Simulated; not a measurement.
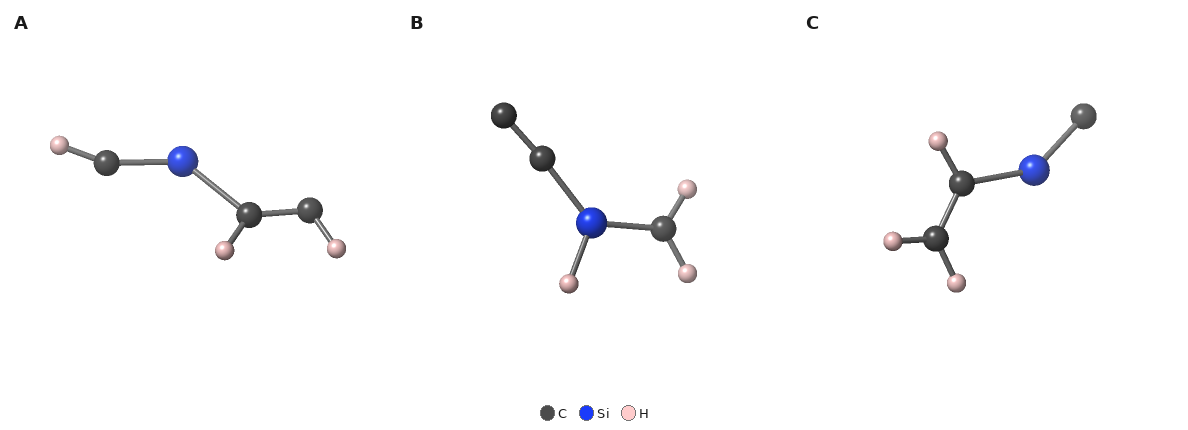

3 stationary structures of one formula. The species has charge −1 and is a spin singlet. Geometries: PBE-D4/def2-SVPD. Electronic energies: PBE-D4/def2-SVPD, without zero-point energy. No frequency run is at hand to confirm each as a minimum. Each is one conformer, not always the lowest.

**Which structure is the most stable?**

B is lowest (Cs); C lies 186.4 kJ/mol above it (Cs), A lies 214.2 kJ/mol above it (Cs).

Time and hardware: 3 timed runs behind this (inputs of 7 atoms) took 6.5 to 11 s of wall time each, on 2 threads of Intel Xeon 6975P-C. The hosts were shared, and the program was a development build.
